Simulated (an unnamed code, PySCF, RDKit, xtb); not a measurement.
# Solving CH3AlMgO, step by step, part 2 of 2

Task: start from the formula CH3AlMgO, draw up candidate structures, narrow them down in stages, and characterise the one that lies lowest at 298.15 K.

xtb, the unnamed code and PySCF; isolated molecules. The steps go on from the part before.

### Step 11. Free energies and the winner

Energies in kcal/mol from c401a; G adds the thermal terms to the CCSD(T)/def2-TZVP energy. The columns left of the relaxed level are at the tight-binding geometries.

```csv
label,SMILES,spin,GFN2-xTB,HF/STO-3G,r2SCAN-D4/def2-SVP,PBE0-D3(BJ)/def2-SVP,HF/def2-TZVP,MP2/def2-TZVP,CCSD(T)/def2-TZVP,G,share at equilibrium,T1
c401a,[CH3][Mg][O][Al],singlet,0.0,0.0,0.0,0.0,0.0,0.0,0.0,0.0,100.0 %,0.013
c991a,[CH3][Al][O][Mg] ‡,singlet,-8.3,103.1,21.3,28.2,37.9,28.0,27.1,26.5,< 0.1 %,0.018
c755a,[CH2]1[Mg][O][AlH]1 ‡,singlet,7.7,33.5,24.9,33.5,40.6,29.5,31.9,30.6,< 0.1 %,0.016
```

‡ marks the bonded skeleton alone, with all bonds drawn single: no Lewis structure was assigned that passes a check against the bond lengths.

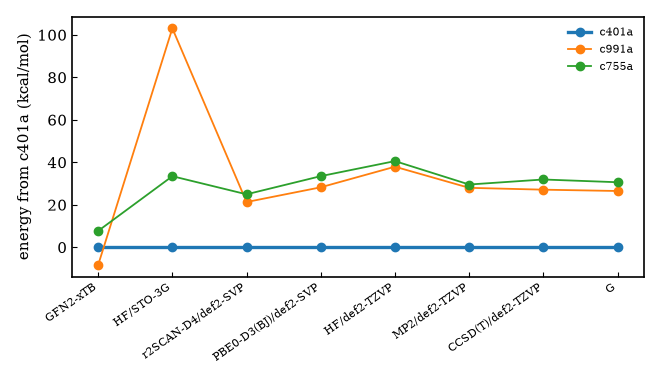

The finalists at each level, measured from c401a.

Lowest found: c401a, `[CH3][Mg][O][Al]`, a singlet of point group C3v. Bond lengths: C1–Mg3 2.084 Å, Al2–O4 1.695 Å, Mg3–O4 1.820 Å, C1–H5 1.103 Å, C1–H6 1.103 Å, C1–H7 1.103 Å. Angles: C1–Mg3–O4 180.0°, Al2–O4–Mg3 179.9°, Mg3–C1–H5 111.8°, Mg3–C1–H6 111.8°, Mg3–C1–H7 111.8°, H5–C1–H6 107.0°, H5–C1–H7 107.0°, H6–C1–H7 107.0°.

```xyz
7

C    -1.8860    1.8159    0.8139
Al   -2.4469    3.2221   -4.5767
Mg   -2.0966    2.3393   -1.1922
O    -2.2791    2.7965   -2.9446
H    -2.8463    1.5067    1.2605
H    -1.5041    2.6557    1.4189
H    -1.1829    0.9762    0.9468
```

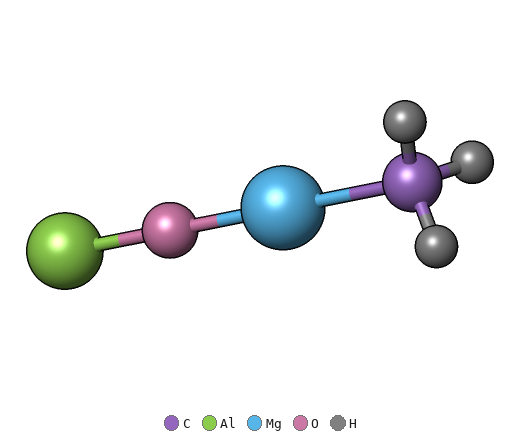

The lowest structure found, seen from a chosen angle (carbon purple, aluminium green, magnesium blue, oxygen pink, hydrogen grey).

### Step 12. Density, orbitals and dipole (PBE0/def2-TZVPD)

input.yaml reads:

```yaml
crystal:
  periodic: [false, false, false]
  atoms:
    - {symbol: C, position_ang: [-1.886025, 1.815905, 0.813863]}
    - {symbol: Al, position_ang: [-2.446871, 3.222097, -4.576729]}
    - {symbol: Mg, position_ang: [-2.096614, 2.339339, -1.192239]}
    - {symbol: O, position_ang: [-2.279121, 2.796503, -2.944641]}
    - {symbol: H, position_ang: [-2.846268, 1.506730, 1.260459]}
    - {symbol: H, position_ang: [-1.504088, 2.655650, 1.418902]}
    - {symbol: H, position_ang: [-1.182909, 0.976223, 0.946841]}
basis:
  gaussian:
    orbitals: def2-TZVPD
hamiltonian:
  xc: pbe0
output:
  forces: true
  orbitals: {seedname: orbitals}
```

The run is started by

```sh
$ dft run input.yaml --threads 1 --pin off --max-ram 2610MiB --events-out events.jsonl --progress --plain --runs-dir runs
```

What it wrote, shortened:

```text
Warning: RAYON_NUM_THREADS=1 ignored (pool sized by the plan → 1); use --threads N
Functional definition: PBE0
  name "PBE0"
[...]
1113 factors; their error is unknown
[...]
mean field -15168.43654914 eV, -557.4297616454 hartree, gradient 4.1e-5 eV, S^2 0.000000; 0 other end points of the search recorded, 0 dependent functions left out
[...]
reference -15168.43659196 eV, -557.4297632188 hartree; 21, 21 occupied and 161, 161 virtual orbitals, 1113 factors
[...]
Atom 2 at    -2.096614     2.339339    -1.192239 Å, force    -0.002566     0.007349    -0.028195 eV/Å
Atom 3 at    -2.279121     2.796503    -2.944641 Å, force    -0.034535     0.088305    -0.338774 eV/Å
Atom 4 at    -2.846268     1.506730     1.260459 Å, force     0.239391     0.080702    -0.124215 eV/Å
Atom 5 at    -1.504088     2.655650     1.418902 Å, force    -0.097081    -0.207303    -0.163694 eV/Å
Atom 6 at    -1.182909     0.976223     0.946841 Å, force    -0.177528     0.213498    -0.045294 eV/Å
Dipole moment:     0.029426    -0.075125     0.288089 e Å
```

Run time: 8.4 s. Hardware: 1 thread of Arm Neoverse V1, shared host.

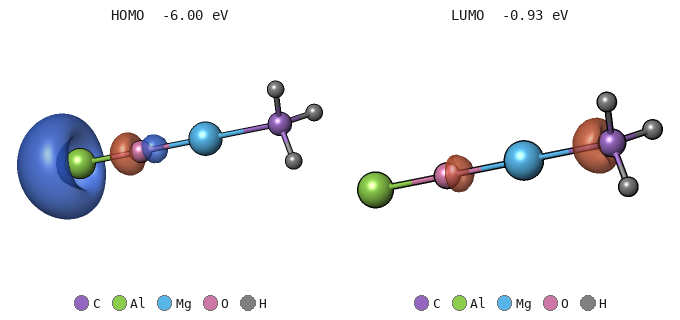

Frontier orbitals of this run, surfaces at ±0.2 Å^-3/2.

### Step 13. Frequencies after a tight-binding relaxation (GFN2-xTB)

start.xyz reads:

```xyz
7
c401a
C     -1.886025     1.815905     0.813863
Al    -2.446871     3.222097    -4.576729
Mg    -2.096614     2.339339    -1.192239
O     -2.279121     2.796503    -2.944641
H     -2.846268     1.506730     1.260459
H     -1.504088     2.655650     1.418902
H     -1.182909     0.976223     0.946841
```

The run is started by

```sh
$ xtb start.xyz --gfn 2 --ohess tight
```

What it wrote, shortened:

```text
[...]
         ::                     SUMMARY                     ::
         :::::::::::::::::::::::::::::::::::::::::::::::::::::
         :: total energy              -9.366492593995 Eh    ::
         :: gradient norm              0.000104192112 Eh/a0 ::
         :: HOMO-LUMO gap              1.540053172978 eV    ::
         ::.................................................::
         :: SCC energy                -9.448278962842 Eh    ::
         :: -> isotropic ES            0.077313004852 Eh    ::
         :: -> anisotropic ES          0.011148571693 Eh    ::
         :: -> anisotropic XC          0.000397096564 Eh    ::
         :: -> dispersion             -0.003138075819 Eh    ::
         :: repulsion energy           0.081786368847 Eh    ::
         :: add. restraining           0.000000000000 Eh    ::
         :: total charge              -0.000000000000 e     ::
         :::::::::::::::::::::::::::::::::::::::::::::::::::::
[...]
          | TOTAL ENERGY               -9.366492593999 Eh   |
          | TOTAL ENTHALPY             -9.323239759011 Eh   |
          | TOTAL FREE ENERGY          -9.357931392052 Eh   |
          | GRADIENT NORM               0.000104199443 Eh/α |
[...]
```

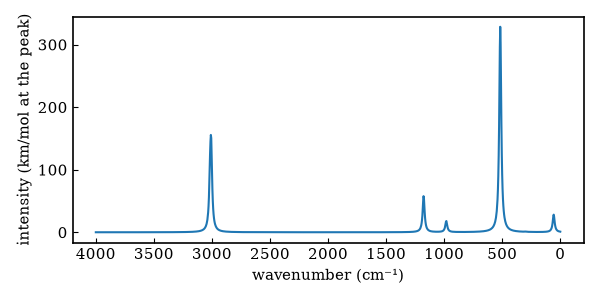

Harmonic infrared spectrum, unscaled, lines broadened by 10 cm⁻¹.

### Step 14. Electronic excitations (TD-CAM-B3LYP/def2-SVPD)

An in-house driver calls PySCF's response routines at TD-CAM-B3LYP/def2-SVPD; it has no typed input.

What it wrote:

```text
coarse grid: 7280 points
cycle   1  E = -557.1490571007  dE =  8.855e-02  |g| = 1.026e+00  |ddm| = 6.508e+00
cycle   2  E = -556.2351523643  dE =  9.139e-01  |g| = 2.232e+00  |ddm| = 3.594e+00
cycle   3  E = -557.3765095429  dE = -1.141e+00  |g| = 1.416e-01  |ddm| = 2.668e+00
cycle   4  E = -557.3800731701  dE = -3.564e-03  |g| = 1.013e-01  |ddm| = 4.286e-01
cycle   5  E = -557.3828129054  dE = -2.740e-03  |g| = 6.020e-03  |ddm| = 1.437e-01
cycle   6  E = -557.3828417988  dE = -2.889e-05  |g| = 1.840e-03  |ddm| = 5.880e-02
cycle   7  E = -557.3828439816  dE = -2.183e-06  |g| = 5.480e-04  |ddm| = 1.566e-02
final grid: 61952 points
cycle   8  E = -557.4594051936  dE = -1.060e-05  |g| = 1.536e-03  |ddm| = 3.301e-02
cycle   9  E = -557.4594052850  dE = -9.145e-08  |g| = 1.511e-03  |ddm| = 5.254e-03
cycle  10  E = -557.4594058747  dE = -5.897e-07  |g| = 1.522e-04  |ddm| = 1.842e-03
cycle  11  E = -557.4594058783  dE = -3.601e-09  |g| = 1.545e-04  |ddm| = 3.920e-04
cycle  12  E = -557.4594058832  dE = -4.809e-09  |g| = 2.596e-05  |ddm| = 1.844e-04
cycle  13  E = -557.4594058834  dE = -2.563e-10  |g| = 3.394e-06  |ddm| = 7.756e-05
converged SCF energy = -557.4594058834

Static polarisability (au): isotropic 82.578, principal 72.774 72.774 102.184

Singlet excitations
state   eV       nm        f      main configurations
  1   4.8929    253.4   0.27930   H->L 0.92
  2   5.0554    245.3   0.30217   H->L+1 0.58, H->L+2 0.21, H->L+3 0.12
  3   5.0554    245.3   0.30218   H->L+2 0.58, H->L+1 0.21, H->L+4 0.12
  4   5.7326    216.3   0.00506   H->L+3 0.75, H->L+2 0.16
  5   5.7327    216.3   0.00506   H->L+4 0.75, H->L+1 0.16
  6   5.8231    212.9   0.16350   H-1->L 0.91
  7   6.3234    196.1   0.30597   H->L+6 0.75, H->L+9 0.10, H->L+5 0.09
  8   6.4429    192.4   0.01028   H->L+5 0.63, H->L+6 0.18, H->L+9 0.11

Triplet excitations (Tamm-Dancoff, eV): 3.1040 3.1040 4.3622
```

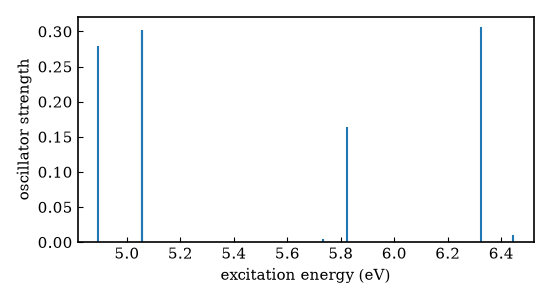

Vertical excitations as sticks.

The roots found:

```csv
excited state,energy (eV),strength
1,4.893,0.2793
2,5.055,0.3022
3,5.055,0.3022
4,5.733,0.0051
5,5.733,0.0051
6,5.823,0.1635
7,6.323,0.3060
8,6.443,0.0103
```

### Step 15. NMR shieldings (GIAO PBE0/pcSseg-1)

An in-house driver calls PySCF's response routines at GIAO PBE0/pcSseg-1; it has no typed input.

What it wrote:

```text
coarse grid: 7280 points
cycle   1  E = -557.0541549096  dE =  1.371e-01  |g| = 1.098e+00  |ddm| = 2.446e+00
cycle   2  E = -554.8902972547  dE =  2.164e+00  |g| = 2.956e+00  |ddm| = 2.329e+00
cycle   3  E = -557.2706544678  dE = -2.380e+00  |g| = 3.347e-01  |ddm| = 2.021e+00
cycle   4  E = -557.2903060566  dE = -1.965e-02  |g| = 2.429e-01  |ddm| = 5.084e-01
cycle   5  E = -557.3052091232  dE = -1.490e-02  |g| = 2.021e-02  |ddm| = 1.748e-01
cycle   6  E = -557.3053488295  dE = -1.397e-04  |g| = 5.860e-03  |ddm| = 3.903e-02
cycle   7  E = -557.3053558202  dE = -6.991e-06  |g| = 6.324e-04  |ddm| = 5.673e-03
final grid: 61952 points
cycle   8  E = -557.3395308110  dE = -2.431e-06  |g| = 8.996e-03  |ddm| = 1.003e-02
cycle   9  E = -557.3394867278  dE =  4.408e-05  |g| = 1.739e-02  |ddm| = 1.453e-02
cycle  10  E = -557.3395459294  dE = -5.920e-05  |g| = 1.468e-03  |ddm| = 9.925e-03
cycle  11  E = -557.3395463435  dE = -4.141e-07  |g| = 2.962e-04  |ddm| = 1.035e-03
cycle  12  E = -557.3395463671  dE = -2.354e-08  |g| = 3.459e-05  |ddm| = 2.581e-04
cycle  13  E = -557.3395463673  dE = -2.410e-10  |g| = 6.812e-06  |ddm| = 2.593e-05
converged SCF energy = -557.3395463673

GIAO shielding tensors (ppm)
atom      isotropic    diamagn.    paramagn.     s11        s22        s33       span
  0 C      212.595     249.899     -37.304    198.684    219.551    219.552     20.868
  1 Al     495.297     792.961    -297.664    345.419    345.423    795.049    449.630
  2 Mg     490.983     709.848    -218.864    380.759    380.765    711.425    330.666
  3 O      126.370     403.443    -277.073    -21.049    -21.043    421.203    442.252
  4 H       32.104      28.918       3.186     27.263     28.515     40.535     13.272
  5 H       32.105      29.056       3.049     27.263     28.518     40.534     13.271
  6 H       32.105      30.806       1.299     27.263     28.518     40.533     13.271
```

Isotropic shieldings, averaged over atoms that the bond graph makes equivalent (absolute, not shifts):

```csv
atoms,shielding (ppm)
C1,212.6
Al2,495.3
Mg3,491.0
O4,126.4
"H5, H6, H7",32.10
```

### Step 16. The cation at the same geometry (PBE0/def2-TZVPD)

input.yaml reads:

```yaml
crystal:
  periodic: [false, false, false]
  atoms:
    - symbol: C
      position_ang: [-1.886025, 1.815905, 0.813863]
    - symbol: Al
      position_ang: [-2.446871, 3.222097, -4.576729]
    - symbol: Mg
      position_ang: [-2.096614, 2.339339, -1.192239]
    - symbol: O
      position_ang: [-2.279121, 2.796503, -2.944641]
    - symbol: H
      position_ang: [-2.846268, 1.506730, 1.260459]
    - symbol: H
      position_ang: [-1.504088, 2.655650, 1.418902]
    - symbol: H
      position_ang: [-1.182909, 0.976223, 0.946841]
basis:
  gaussian:
    orbitals: def2-TZVPD
hamiltonian:
  xc: {name: PBE0}
total_charge: 1
magnetization:
  spin_polarized: true
  initial_magnetization: 1
```

The run is started by

```sh
$ dft run input.yaml --threads 1 --pin off --max-ram 2610MiB --events-out events.jsonl --progress --plain --runs-dir runs
```

What it wrote, shortened:

```text
Warning: RAYON_NUM_THREADS=1 ignored (pool sized by the plan → 1); use --threads N
[... 2 set-up lines as earlier in the session ...]
[...]
1113 factors; their error is unknown
[...]
mean field -15160.49062621 eV, -557.1377543638 hartree, gradient 4.1e-5 eV, S^2 0.760005; 1 other end points of the search recorded, 0 dependent functions left out
reference -15160.49066924 eV, -557.1377559450 hartree; 21, 20 occupied and 161, 162 virtual orbitals, 1113 factors
Total energy: -15160.49066924 eV, -557.1377559450 hartree
```

Wall time 15 s (1 thread of Arm Neoverse V1, shared host).

Difference from the parent: 7.95 eV.

### Step 17. The anion at the same geometry (PBE0/def2-TZVPD)

input.yaml reads:

```yaml
basis:
  gaussian: {orbitals: def2-TZVPD}
crystal:
  periodic: [false, false, false]
  atoms:
    - {symbol: C, position_ang: [-1.886025, 1.815905, 0.813863]}
    - {symbol: Al, position_ang: [-2.446871, 3.222097, -4.576729]}
    - {symbol: Mg, position_ang: [-2.096614, 2.339339, -1.192239]}
    - {symbol: O, position_ang: [-2.279121, 2.796503, -2.944641]}
    - {symbol: H, position_ang: [-2.846268, 1.506730, 1.260459]}
    - {symbol: H, position_ang: [-1.504088, 2.655650, 1.418902]}
    - {symbol: H, position_ang: [-1.182909, 0.976223, 0.946841]}
total_charge: -1
magnetization: {spin_polarized: true, initial_magnetization: 1}
hamiltonian: {xc: pbe0}
scf: {lower_state_search: off}
```

The run is started by

```sh
$ dft run input.yaml --threads 1 --pin off --max-ram 2610MiB --events-out events.jsonl --progress --plain --runs-dir runs
```

What it wrote, shortened:

```text
Warning: RAYON_NUM_THREADS=1 ignored (pool sized by the plan → 1); use --threads N
[... 2 set-up lines as earlier in the session ...]
[...]
1113 factors; their error is unknown
[...]
mean field -15168.27867075 eV, -557.4239597215 hartree, gradient 7.2e-6 eV, S^2 0.751220; 0 other end points of the search recorded, 0 dependent functions left out
reference -15168.27871235 eV, -557.4239612502 hartree; 22, 21 occupied and 160, 161 virtual orbitals, 1113 factors
Total energy: -15168.27871235 eV, -557.4239612502 hartree
Checks for a lower state left out: stability, starts, cluster_reference, orbital_swaps, neighbouring_geometries, increment
```

Run time: 8.7 s. Hardware: 1 thread of Arm Neoverse V1, shared host.

Parent less the species with the added electron: -0.16 eV. The extra electron isn't bound at this geometry, so the number measures the basis, not the molecule.

### Step 18. The triplet at the same geometry (PBE0/def2-TZVPD)

Changes to input.yaml since step 17:

```diff
@@ -1,3 +1 @@
-basis:
-  gaussian: {orbitals: def2-TZVPD}
 crystal:
@@ -12,5 +10,9 @@
     - {symbol: H, position_ang: [-1.182909, 0.976223, 0.946841]}
-total_charge: -1
-magnetization: {spin_polarized: true, initial_magnetization: 1}
-hamiltonian: {xc: pbe0}
-scf: {lower_state_search: off}
+basis:
+  gaussian:
+    orbitals: def2-TZVPD
+magnetization:
+  spin_polarized: true
+  initial_magnetization: 2
+hamiltonian:
+  xc: pbe0
```

The run is started by

```sh
$ dft run input.yaml --threads 1 --pin off --max-ram 2610MiB --events-out events.jsonl --progress --plain --runs-dir runs
```

What it wrote, shortened:

```text
Warning: RAYON_NUM_THREADS=1 ignored (pool sized by the plan → 1); use --threads N
[... 2 set-up lines as earlier in the session ...]
[...]
1113 factors; their error is unknown
[...]
mean field -15165.48669147 eV, -557.3213563756 hartree, gradient 1.8e-7 eV, S^2 2.001954; 5 other end points of the search recorded, 0 dependent functions left out
reference -15165.48674389 eV, -557.3213583017 hartree; 22, 20 occupied and 160, 162 virtual orbitals, 1113 factors
Total energy: -15165.48674389 eV, -557.3213583017 hartree
```

It took 4.2 min on 1 thread of Arm Neoverse V1, shared host; peak memory 0.65 GiB.

It lies 2.95 eV above the singlet.

### Step 19. Stability of the closed-shell solution (PBE0/def2-SVP)

Changes to start.xyz since step 13:

```diff
@@ -1,3 +1,3 @@
 7
-c401a
+
 C     -1.886025     1.815905     0.813863
```

job.py reads:

```python
from pyscf import gto, dft

molecule = gto.Mole()
molecule.atom = 'start.xyz'
molecule.max_memory = 1860
molecule.spin = 0
molecule.basis = 'def2-svp'
molecule.charge = 0
molecule.verbose = 3
molecule.build()

ks = dft.RKS(molecule)
ks.xc = 'pbe0'
ks = ks.density_fit(auxbasis='def2-universal-jkfit')
ks.max_cycle = 100
ks.grids.level = 3
ks.kernel()
if not ks.converged:
    ks = ks.newton().run(ks.mo_coeff, ks.mo_occ)

energy = ks.e_tot
print('Final energy', energy)
mo_i, mo_e, stable_i, stable_e = ks.stability(internal=True, external=True, return_status=True)
print('stable: internal', stable_i, 'external', stable_e)
```

The run is started by

```sh
$ OMP_NUM_THREADS=1 python job.py
```

What it wrote:

```text
converged SCF energy = -557.137687304178
Final energy -557.1376873041777
<class 'pyscf.df.df_jk.DFRKS'> wavefunction is stable in the internal stability analysis
<class 'pyscf.df.df_jk.DFRKS'> wavefunction is stable in the real -> complex stability analysis
<class 'pyscf.df.df_jk.DFRKS'> wavefunction is stable in the RHF/RKS -> UHF/UKS stability analysis
stable: internal True external True
```

### Step 20. What came out

This closing draws on all 2 parts.

| quantity | value |
| --- | --- |
| lowest structure found | [CH3][Mg][O][Al], singlet, C3v |
| next finalist | [CH3][Al][O][Mg] ‡, singlet, 26.5 kcal/mol higher in G |
| share at equilibrium, among the finalists | 100.0 % |
| funnel | 104 starts, 72 minima at GFN2-xTB, 19 screening runs, 3 relaxed, 3 ranked |
| harmonic wavenumbers, lowest and highest (PBE0-D3(BJ)/def2-SVP) | 67 and 3141 cm⁻¹ |
| rotational constants, same geometry | 5.315, 0.04715 cm⁻¹ |
| dipole moment (PBE0/def2-TZVPD) | 1.44 D |
| HOMO energy (PBE0/def2-TZVPD) | -6.00 eV |
| LUMO energy (PBE0/def2-TZVPD) | -0.93 eV |
| HOMO–LUMO gap (PBE0/def2-TZVPD) | 5.07 eV |
| lowest excitation (TD-CAM-B3LYP/def2-SVPD) | 4.89 eV (f = 0.279) |
| lowest triplet excitation, same level, Tamm-Dancoff | 3.10 eV |
| vertical ionisation energy | 7.95 eV |
| vertical electron affinity | -0.16 eV (unbound: the value depends on the basis) |
| vertical triplet less singlet | +2.95 eV |

The search ends on `[CH3][Mg][O][Al]`. Among the finalists first place is clear (26.5 kcal/mol); structures outside the list aren't covered. HF/STO-3G, r2SCAN-D4/def2-SVP, PBE0-D3(BJ)/def2-SVP, HF/def2-TZVP and MP2/def2-TZVP already put its bonding pattern lowest among the structures in one piece; GFN2-xTB favours the singlet [CH3][Al][O][Mg] ‡. The search is not exhaustive (a finite list of starts, one conformer a finalist), so a lower isomer can't be ruled out. Patterns outside the rules of the enumeration were met only by chance. Bonds to the alkali or alkaline-earth atom are largely ionic, and its place along soft bends is ill-defined.

‡ marks the bonded skeleton alone, with all bonds drawn single: no Lewis structure was assigned that passes a check against the bond lengths.
